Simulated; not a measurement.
## Geometry relaxation, with input and output: WSe$_{2}$

- system: WSe$_{2}$ (slab, 3 atoms in the cell)
- method: DFT, gga, plane waves, PAW

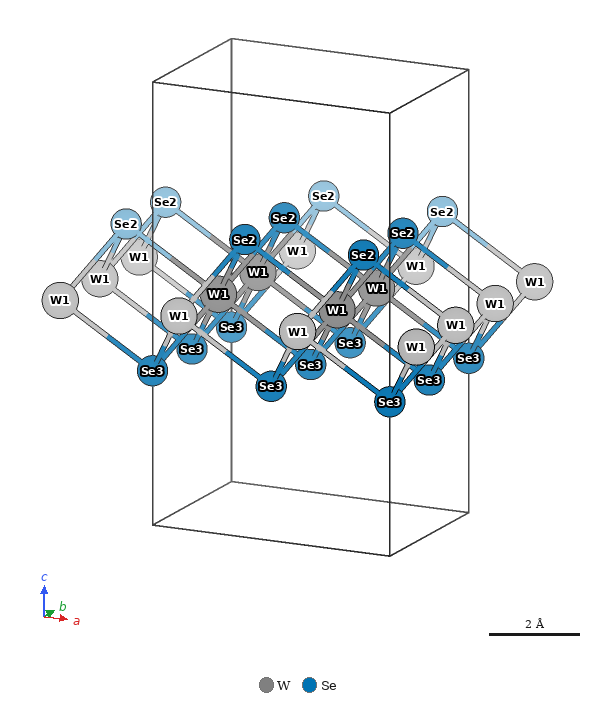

The input geometry (ball-and-stick view of the 2 × 2 repeat of the cell, with the vacuum cut short, seen slightly off an axis; neighbours outside the cell are drawn fainter; atoms are numbered from 1 in the order of the input). An atom can appear more than once, as a periodic image.

## Input file
```yaml
crystal:
  lattice:
    - [3.697866, 0.0, 0.0]
    - [-1.848933, 3.202446, 0.0]
    - [0.0, 0.0, 18.0]
  atoms:
    - { symbol: W, position: [0.33333333, 0.66666667, 0.5] }
    - { symbol: Se, position: [0.66666667, 0.33333333, 0.58461897] }
    - { symbol: Se, position: [0.0, 0.0, 0.41538103] }
  periodic: [true, true, false]
basis:
  ecutwfc: 420
kpoints:
  mp_grid: { grid: [12, 12, 1] }
hamiltonian:
  xc: gga
scf:
  occupations: { method: gaussian, width: 0.1 }
  max_iter: 80
output:
  forces: true
  eigenvalues: true
  stress: true
relax:
  adjacent_minimum: "off"
  f_tol: 0.005
  max_steps: 80
  cell: { stress_2d_tol: 0.02 }
```

Launch command:
```bash
dft run input.yaml --threads 4 --pin off --max-ram 11264MiB --backend cpu --events-out ev --progress --plain --runs-dir out
```

## Log
```
Error: YAML parse error: error: line 16 column 7: hamiltonian.xc: unknown variant `gga`, expected one of `lda`, `lda-pw`, `pw92`, `pbe`, `pbesol`, `rpbe`, `revpbe`, `blyp`, `pbe0`, `revpbe0`, `b3lyp`, `b3lyp5`, `hse06`, `wpbeh`, `hiss`, `lc_wpbe`, `cam_b3lyp`, `hf`, `r2scan`, `r2scanh`, `r2scan0`, `r2scan50`
  --> <input>:16:7
   |
14 |   mp_grid: { grid: [12, 12, 1] }
15 | hamiltonian:
16 |   xc: gga
   |       ^ hamiltonian.xc: unknown variant `gga`, expected one of `lda`, `lda-pw`, `pw92`, `pbe`, `pbesol`, `rpbe`, `revpbe`, `blyp`, `pbe0`, `revpbe0`, `b3lyp`, `b3lyp5`, `hse06`, `wpbeh`, `hiss`, `lc_wpbe`, `cam_b3lyp`, `hf`, `r2scan`, `r2scanh`, `r2scan0`, `r2scan50`
17 | scf:
18 |   occupations: { method: gaussian, width: 0.1 }
   |
```

## What the run reported

```csv
quantity,value
outcome,refused by the program
hardware,"4 threads of Arm Neoverse V1, 24 GiB of memory available, shared host"
```

## Diagnosis

A setting was made wrong on purpose: an unknown functional (`hamiltonian.xc`). The program refused the input: “YAML parse error: error: line 16 column 7: hamiltonian.xc: unknown variant `gga`, expected one of `lda`, `lda-pw`, `pw92`, `pbe`, `pbesol`, `rpbe`, `revpbe`, `blyp`, `pbe0`, `revpbe0`, `b3lyp`, `b3lyp5`, `hse06`, `wpbeh`, `hiss`, `lc_wpbe`, `cam_b3lyp`, `hf`, `r2scan`, `r2scanh`, `r2scan0`, `r2scan50` --> …”
